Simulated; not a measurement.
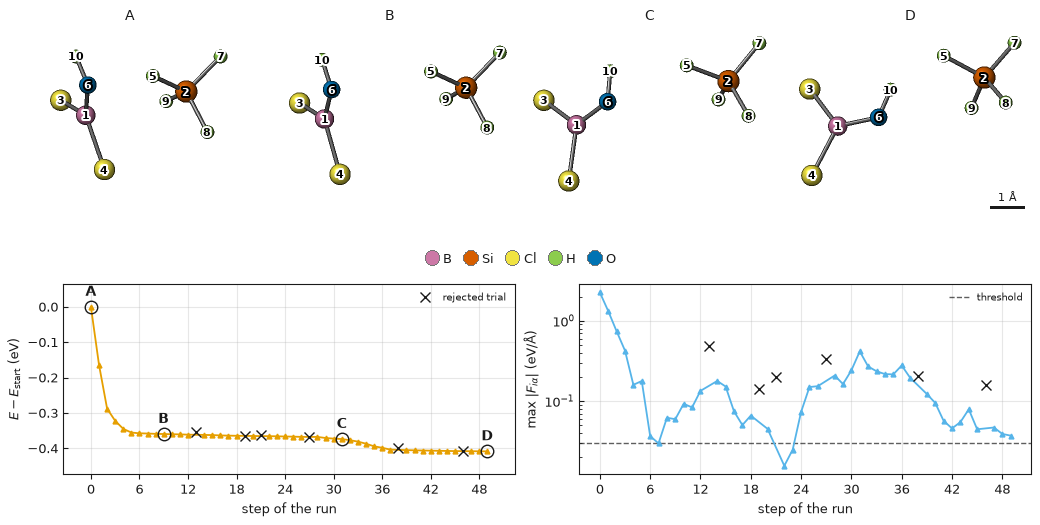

Frames of a relaxation of BSiH$_{5}$OCl$_{2}$, marked on the history of the run. The picture is a ball-and-stick view, seen at a tilt.

The run was meant to prepare an end point of a later path (reaction) calculation, from a guessed geometry; whether the relaxed structure still is that end point isn't judged here.

Level of theory: RKS B3LYP/6-31G*.

Input
```yaml
crystal:
  periodic: [false, false, false]
  atoms:
    - { symbol: B, position_ang: [-0.788028, -1.381615, 0.331949] }
    - { symbol: Si, position_ang: [1.063993, 1.259566, -0.189294] }
    - { symbol: Cl, position_ang: [-0.376302, -2.169842, -1.202773] }
    - { symbol: Cl, position_ang: [0.175876, -1.665538, 1.777364] }
    - { symbol: H, position_ang: [-0.327342, 0.88635, -0.092642] }
    - { symbol: O, position_ang: [-1.962144, -0.599022, 0.459972] }
    - { symbol: H, position_ang: [1.162397, 2.609361, -0.822544] }
    - { symbol: H, position_ang: [1.672292, 1.311517, 1.166315] }
    - { symbol: H, position_ang: [1.800448, 0.277176, -1.034686] }
    - { symbol: H, position_ang: [-2.42119, -0.528054, -0.393861] }
basis:
  gaussian: { orbitals: "6-31G*" }
hamiltonian:
  xc: b3lyp
relax:
  f_tol: 0.03
  max_steps: 50
```

Command:
```bash
dft run input.yaml --threads 2 --pin off --max-ram 3072MiB --backend cpu --events-out ev --progress --plain --runs-dir out
```

Describe the path.

Answer. The relaxation stopped without meeting its thresholds, so the last structure isn't shown to be converged. It used up its limit of 50 steps. The atom that moves furthest after the best rigid fit is Cl4 (2.24 Å). Largest moves by element: Cl 2.24 Å, H 1.53 Å, O 1.12 Å, B 0.93 Å, Si 0.70 Å. Among the contacts that change: B1–O6 1.417 → 1.344 Å, Si2–H5 1.444 → 1.492 Å, Si2–H7 1.494 → 1.485 Å, B1–Cl3 1.774 → 1.781 Å. Among the angles between lasting bonds that change: B1–O6–H10 110.6° → 113.6°. After 43 accepted moves (49 points after the start) the energy has fallen by 0.408 eV. The largest force component goes from 2.3 to 0.037 eV/Å. The line search rejected the trial steps at points 13, 19, 21, 27, 38, 46 of the run, counted from 0. The forces were under the threshold at step 7 (counted from 0), but the run went on from there. From step 0 to 9: Cl4 moves most (0.78 Å), energy −0.359 eV. From step 9 to 31: Cl and H atoms move most (1.02 Å), energy −0.014 eV. From step 31 to 49: H10 moves most (0.88 Å), energy −0.035 eV.

| step | E − E(0), eV | largest force component, eV/Å | note |
| --- | --- | --- | --- |
| 0 | 0.0000 | 2.2564 |  |
| 1 | -0.1639 | 1.3229 |  |
| 2 | -0.2877 | 0.7414 |  |
| 3 | -0.3222 | 0.4258 |  |
| 4 | -0.3448 | 0.1598 |  |
| 5 | -0.3552 | 0.1781 |  |
| 6 | -0.3574 | 0.0368 |  |
| 7 | -0.3580 | 0.0298 |  |
| 8 | -0.3589 | 0.0621 |  |
| 9 | -0.3594 | 0.0596 |  |
| 10 | -0.3600 | 0.0928 |  |
| 12 | -0.3612 | 0.1342 |  |
| 14 | -0.3620 | 0.1784 |  |
| 16 | -0.3634 | 0.0747 |  |
| 18 | -0.3644 | 0.0661 |  |
| 20 | -0.3650 | 0.0453 |  |
| 22 | -0.3655 | 0.0157 |  |
| 24 | -0.3664 | 0.0733 |  |
| 26 | -0.3675 | 0.1536 |  |
| 28 | -0.3676 | 0.2083 |  |
| 31 | -0.3736 | 0.4168 |  |
| 33 | -0.3809 | 0.2356 |  |
| 35 | -0.3942 | 0.2154 |  |
| 37 | -0.4035 | 0.1959 |  |
| 39 | -0.4049 | 0.1227 |  |
| 41 | -0.4060 | 0.0569 |  |
| 43 | -0.4068 | 0.0548 |  |
| 45 | -0.4076 | 0.0447 |  |
| 47 | -0.4080 | 0.0470 |  |
| 49 | -0.4084 | 0.0372 |  |

Limits of the set-up: the start holds two separate molecules, 2.3 Å apart at their closest, whose relative position is a soft coordinate and is computed without a dispersion correction.

The B3LYP/6-31G* relaxation behind this (10 atoms in its input) lasted 53 s of wall time on 2 threads of AMD EPYC 9R45 (Zen 5), with a peak memory of 0.26 GiB. The host was shared, so the time is rough. The program was a development build.
